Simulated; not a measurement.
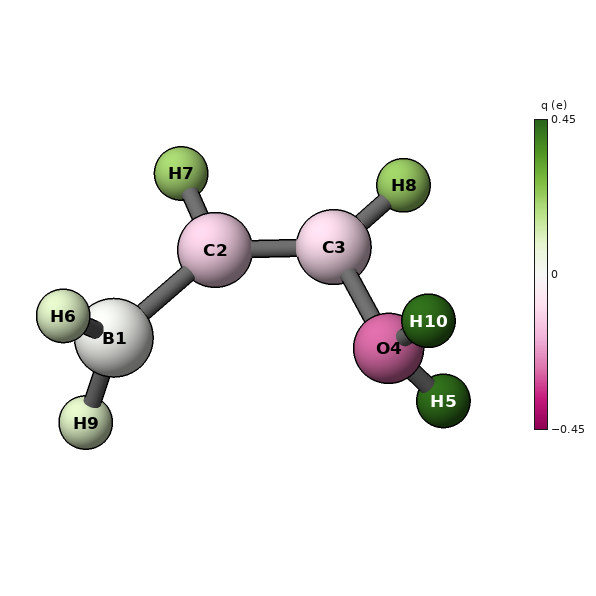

Atoms are coloured by their Mulliken charges. Charge +1, singlet. The computed structure is the end point of a PBE0-D4/def2-TZVP optimisation. No frequency run is at hand to confirm it as a minimum. Level of theory: RKS PBE0-D4/def2-TZVP.

Which atom carries the highest charge (most positive or least negative)?

Answer. H5, H10 (0.43 e).

And the lowest?

Answer. O4 (−0.28 e).

Give the Mulliken charges atom by atom.

| atom | value (e) |
| --- | --- |
| B1 | 0.01 |
| C2 | −0.12 |
| C3 | −0.10 |
| O4 | −0.28 |
| H5 | 0.43 |
| H6 | 0.10 |
| H7 | 0.21 |
| H8 | 0.22 |
| H9 | 0.10 |
| H10 | 0.43 |

Mulliken values depend strongly on the basis set and can even reverse the polarity of a bond.

Time and hardware: the PBE0-D4/def2-TZVP run behind this (10 atoms in its input) took 30 s (wall time) on 2 threads of Arm Neoverse V2. The host was shared with other jobs. The program was a development build.
